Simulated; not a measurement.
# Calculations on SiHSO

## 1. Relaxation

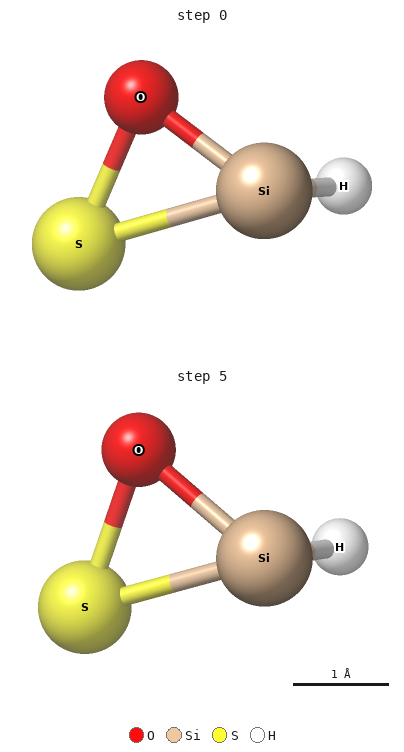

The structure of SiHSO (charge −1) before (top) and after (bottom) a relaxation, at one scale.

Style: ball-and-stick. Shown at a tilt.

The run was meant to prepare an end point of a later path (hydrogen shift) calculation, from a guessed geometry; whether the relaxed structure still is that end point isn't judged here.

These are results of an electronic-structure code, RKS r2SCAN-D4/STO-3G, not measurements.

Input
```yaml
crystal:
  periodic: [false, false, false]
  atoms:
    - { symbol: O, position_ang: [0.53006, 0.34258, 0.93304] }
    - { symbol: Si, position_ang: [0.42093, 0.27125, -0.74898] }
    - { symbol: S, position_ang: [0.05503, -1.32823, 0.76803] }
    - { symbol: H, position_ang: [-1.00601, 0.7144, -0.95209] }
total_charge: -1
basis:
  gaussian: { orbitals: STO-3G }
hamiltonian:
  xc: r2scan
  dispersion: d4
relax:
  f_tol: 0.02
  max_steps: 50
```

Launched with:
```bash
dft run input.yaml --threads 1 --pin off --max-ram 2048MiB --backend cpu --events-out ev --progress --plain --runs-dir out
```

Q: Describe what moved and what it gained.

A: The largest move after the best rigid fit is that of O1, 0.096 Å. Largest moves by element: O 0.096 Å, Si 0.076 Å, S 0.069 Å, H 0.044 Å. Some distances before and after: O1–Si2 1.687 → 1.820 Å, O1–S3 1.745 → 1.810 Å, Si2–S3 2.235 → 2.184 Å, Si2–H4 1.508 → 1.536 Å. Bond angles that change, for instance: Si2–O1–S3 81.2° → 74.0°, O1–Si2–H4 100.5° → 95.2°, O1–S3–Si2 48.3° → 53.2°. The energy falls by 35.7 kJ/mol in 5 geometry steps. The largest force component goes from 4 to 0.0085 eV/Å.

Limits of the set-up: STO-3G is a minimal basis, so the numbers are rough.

## 2. Relaxation

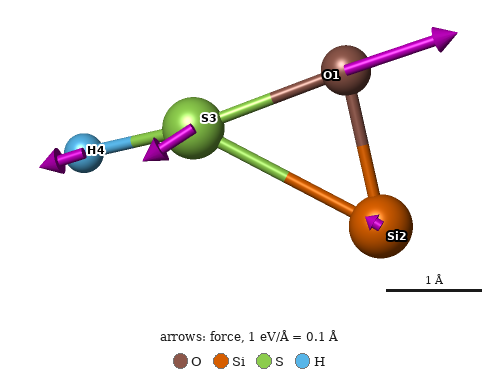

Starting geometry of SiHSO (charge −1) with the computed forces as purple arrows. The picture is a ball-and-stick view, seen at a tilt.

The run was meant to prepare an end point of a later path (hydrogen shift) calculation, from a guessed geometry; whether the relaxed structure still is that end point isn't judged here.

Theory: RKS r2SCAN-D4/STO-3G. Settings: no spin polarisation; force threshold 0.02 eV/Å; at most 50 steps.

Q: What follows when this structure is relaxed?

A: It isn't relaxed: the largest force vector, on O1, is 12.86 eV/Å. The final displacements follow the starting forces only in part (cosine between the two patterns 0.66). The largest move after the best rigid fit is that of O1, 0.93 Å. By element the largest moves are O 0.93 Å, S 0.65 Å, Si 0.52 Å, H 0.50 Å. Some distances before and after: O1–S3 1.745 → 3.088 Å, Si2–S3 2.235 → 2.370 Å, O1–Si2 1.687 → 1.584 Å, S3–H4 1.380 → 1.359 Å. Bond angles that change, for instance: O1–Si2–S3 50.5° → 100.8°, Si2–S3–H4 133.6° → 92.3°. Among other motions, torsion angles change about Si2–S3 by about 30°. After 10 accepted moves (11 points after the start) the energy has fallen by 5.951 eV. Largest force component: 12 eV/Å at the start, 0.0036 eV/Å at the end. The line search rejected the trial step at point 7 of the run, counted from 0.

Limits of the set-up: STO-3G is a minimal basis, so the numbers are rough.

## 3. Path

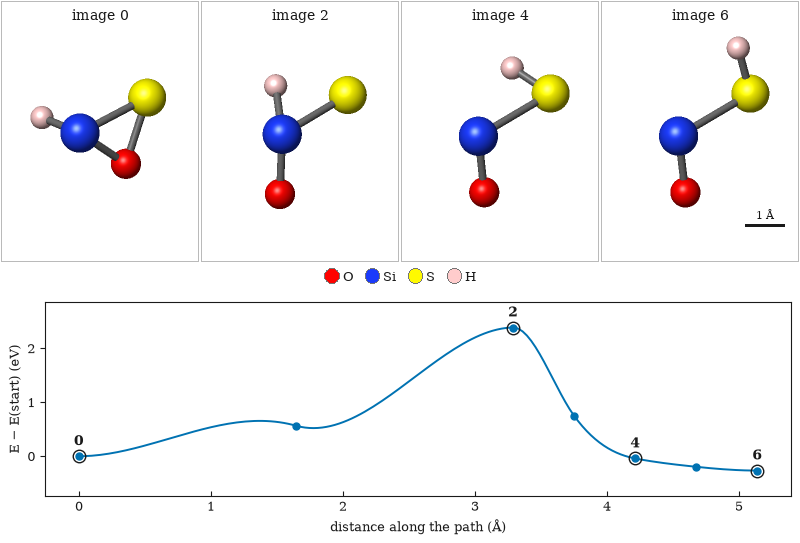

NEB run on SiHSO (charge −1). Images are numbered from 0 (start) to 6 (end). Style: ball-and-stick. Shown at a tilt.

Theory: RKS r2SCAN-D4/STO-3G. Run with 5 movable images; climbing image; force threshold 0.05 eV/Å; iteration limit 60; starting path through a guess of the saddle point.

### Read off the barrier and say what moves.

The highest point, image 2, lies 2.39 eV above the start and 2.65 eV above the end; the end is at −0.27 eV relative to the start. A hydrogen atom shifts from one atom to another. Breaking: H–Si (1.54 → 2.78 Å). Forming: H–S (2.78 → 1.36 Å). The band converged in 44 iterations. The largest component of the band force went from 5.3 to 0.043 eV/Å. The climbing image converged on the top of the path. Its vibrational analysis gives one imaginary mode (1592i cm⁻¹), as a transition state must have.

Limits of the set-up: STO-3G is a minimal basis, so the numbers are rough.

Wall time of the runs: r2SCAN-D4/STO-3G vibrational analysis, 39 s; r2SCAN-D4/STO-3G relaxation (2 runs, 4 atoms), 32 to 67 s each; r2SCAN-D4/STO-3G path search (4 atoms), 9.9 min. They ran on one thread of Intel Xeon at 2.5 GHz (Skylake/Cascade Lake). This isn't a like-for-like benchmark. The hosts were shared, and the program was a development build.
